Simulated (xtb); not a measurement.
**[BHBrF2]− (SMILES F[BH-](F)Br) at GFN2-xTB**

Aim: the vertical ionisation energy of [BHBrF2]− at GFN2-xTB, from 2 runs. 

The calculation is run with xtb 6.7.1.

3 further runs of the same task are left out: 3 set aside as unsound or not needed.

### Step 1. Starting point

[BHBrF2]− has 5 atoms, charge -1, and is taken as a singlet. As SMILES, `F[BH-](F)Br`. The coordinates come from a GFN2-xTB relaxation.

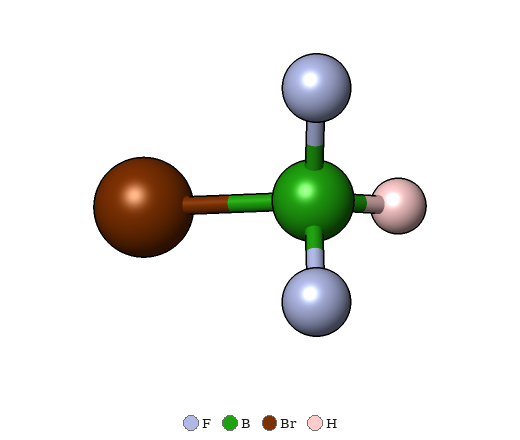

The structure, seen from a chosen angle (fluorine light blue, boron green, bromine brown, hydrogen pink).

### Step 2. Energy and forces at GFN2-xTB

Contents of coord:

```
$coord angs
     0.0420200    -0.3655700     1.3776100  F
     0.1144300     0.0998500     0.0726600  B
     1.2682500    -0.3938300    -0.5187200  F
    -1.4917600    -0.6482900    -0.9554200  Br
     0.0670500     1.3078500     0.0238700  H
$end
```

Run with:

```console
$ xtb coord --grad --json --chrg -1 | tee run.log
```

The program printed:

```text
* xtb version 6.7.1
[...]
          :  # basis functions                  23          :
[...]
          :  # electrons                        26          :
[...]
          :  Hamiltonian                  GFN2-xTB          :
[...]
          :  net charge                         -1          :
          :  unpaired electrons                  0          :
[...]
   *** convergence criteria satisfied after 14 iterations ***
[...]
         ::                     SUMMARY                     ::
         :::::::::::::::::::::::::::::::::::::::::::::::::::::
         :: total energy             -15.696504030786 Eh    ::
         :: gradient norm              0.000221911713 Eh/a0 ::
         :: HOMO-LUMO gap              8.499685716227 eV    ::
         ::.................................................::
         :: SCC energy               -15.723945580411 Eh    ::
         :: -> isotropic ES            0.195697898675 Eh    ::
         :: -> anisotropic ES         -0.021815651751 Eh    ::
         :: -> anisotropic XC         -0.031743618761 Eh    ::
         :: -> dispersion             -0.002779939497 Eh    ::
         :: repulsion energy           0.027441549625 Eh    ::
         :: add. restraining           0.000000000000 Eh    ::
         :: total charge              -1.000000000000 e     ::
         :::::::::::::::::::::::::::::::::::::::::::::::::::::
[...]
        13        2.0000           -0.2164303              -5.8894 (HOMO)
        14                          0.0959274               2.6103 (LUMO)
[...]
     #   Z          covCN         q      C6AA      α(0)
     1   9 F        0.743    -0.426    13.862     4.397
     2   5 B        3.198     0.558    13.908     6.220
     3   9 F        0.743    -0.426    13.862     4.397
     4  35 Br       0.880    -0.473   198.452    22.713
     5   1 H        0.921    -0.232    13.584     5.764
[...]
     #   Z sym  total        # sym  WBO       # sym  WBO       # sym  WBO
 ---------------------------------------------------------------------------
     1   9 F    0.906 --     2 B    0.848
     2   5 B    3.302 --     5 H    0.914     1 F    0.848     3 F    0.848
                             4 Br   0.692
     3   9 F    0.906 --     2 B    0.848
     4  35 Br   0.725 --     2 B    0.692
     5   1 H    0.946 --     2 B    0.914
 ---------------------------------------------------------------------------
[...]
molecular dipole:
                 x           y           z       tot (Debye)
 q only:        0.370       0.723       0.229
   full:        1.518       1.208       0.964       5.505
molecular quadrupole (traceless):
[...]
          | TOTAL ENERGY              -15.696504030786 Eh   |
          | GRADIENT NORM               0.000221911713 Eh/α |
          | HOMO-LUMO GAP               8.499685716227 eV   |
           -------------------------------------------------
[...]
```

Standard error:

```text
normal termination of xtb
```

Run time: 0.03 s. Hardware: 1 thread of Intel Xeon Platinum 8488C (Sapphire Rapids), shared host.

### Step 3. Doublet neutral BHBrF2 at the same level

Contents of start.xyz:

```xyz
5
start
F      0.042020    -0.365570     1.377610
B      0.114430     0.099850     0.072660
F      1.268250    -0.393830    -0.518720
Br    -1.491760    -0.648290    -0.955420
H      0.067050     1.307850     0.023870
```

Run with:

```console
$ xtb start.xyz -u 1 --grad --gfn2 > xtb.out
```

The program printed:

```text
* xtb version 6.7.1
[...]
          :  # basis functions                  23          :
[...]
          :  # electrons                        25          :
[...]
          :  Hamiltonian                  GFN2-xTB          :
[...]
          :  net charge                          0          :
          :  unpaired electrons                  1          :
[...]
   *** convergence criteria satisfied after 23 iterations ***
[...]
         ::                     SUMMARY                     ::
         :::::::::::::::::::::::::::::::::::::::::::::::::::::
         :: total energy             -15.347526958624 Eh    ::
         :: gradient norm              0.046689492939 Eh/a0 ::
         :: HOMO-LUMO gap              8.523413373188 eV    ::
         ::.................................................::
         :: SCC energy               -15.374968508249 Eh    ::
         :: -> isotropic ES            0.061553947093 Eh    ::
         :: -> anisotropic ES         -0.001857980576 Eh    ::
         :: -> anisotropic XC         -0.013744433637 Eh    ::
         :: -> dispersion             -0.002004827161 Eh    ::
         :: repulsion energy           0.027441549625 Eh    ::
         :: add. restraining           0.000000000000 Eh    ::
         :: total charge              -0.000000000001 e     ::
         :::::::::::::::::::::::::::::::::::::::::::::::::::::
[...]
        13        1.1240           -0.4752426             -12.9320 (HOMO)
        14                         -0.1620130              -4.4086 (LUMO)
[...]
     #   Z          covCN         q      C6AA      α(0)
     1   9 F        0.743    -0.281    12.108     4.110
     2   5 B        3.198     0.499    14.508     6.353
     3   9 F        0.743    -0.281    12.108     4.110
     4  35 Br       0.880     0.019   184.337    21.891
     5   1 H        0.921     0.043     2.409     2.427
[...]
     #   Z sym  total        # sym  WBO       # sym  WBO       # sym  WBO
 ---------------------------------------------------------------------------
     1   9 F    1.100 --     2 B    0.933
     2   5 B    3.334 --     1 F    0.933     3 F    0.933     5 H    0.753
                             4 Br   0.715
     3   9 F    1.100 --     2 B    0.933
     4  35 Br   1.026 --     2 B    0.715     5 H    0.120
     5   1 H    0.912 --     2 B    0.753     4 Br   0.120
 ---------------------------------------------------------------------------
[...]
molecular dipole:
                 x           y           z       tot (Debye)
 q only:       -0.635       0.580      -0.419
   full:       -0.028       0.860      -0.031       2.189
molecular quadrupole (traceless):
[...]
          | TOTAL ENERGY              -15.347526958624 Eh   |
          | GRADIENT NORM               0.046689492939 Eh/α |
          | HOMO-LUMO GAP               8.523413373188 eV   |
           -------------------------------------------------
[...]
```

Standard error:

```text
normal termination of xtb
```

Wall time 0.03 s (1 thread of Intel Xeon Platinum 8488C (Sapphire Rapids), shared host).

### Step 4. Outcome

Level: GFN2-xTB.

```
                                              quantity         value
                       singlet [BHBrF2]−: total energy  -15.69650 Eh
                        singlet [BHBrF2]−: HOMO energy      -5.89 eV
                        singlet [BHBrF2]−: LUMO energy       2.61 eV
                      singlet [BHBrF2]−: HOMO–LUMO gap       8.50 eV
                  singlet [BHBrF2]−: dispersion energy  -7.30 kJ/mol
           singlet [BHBrF2]−: largest force on an atom    0.008 eV/Å
     singlet [BHBrF2]−: mean polarisability (D4 model)    43.5 bohr³
                  doublet neutral BHBrF2: total energy  -15.34753 Eh
                 doublet neutral BHBrF2: dipole moment        2.19 D
   doublet neutral BHBrF2: HOMO energy (partly filled)     -12.93 eV
                   doublet neutral BHBrF2: LUMO energy      -4.41 eV
             doublet neutral BHBrF2: dispersion energy  -5.26 kJ/mol
      doublet neutral BHBrF2: largest force on an atom    1.854 eV/Å
doublet neutral BHBrF2: mean polarisability (D4 model)    38.9 bohr³
   vertical detachment energy (to the doublet neutral)      9.496 eV
```

What this shows: Removing an electron at fixed nuclei costs 9.50 eV (219 kcal/mol). xTB total energies overstate such differences by several eV unless an empirical shift is taken off; none is applied here. Mulliken charges (singlet [BHBrF2]−) run from -0.47 on Br4 to +0.56 on B2.
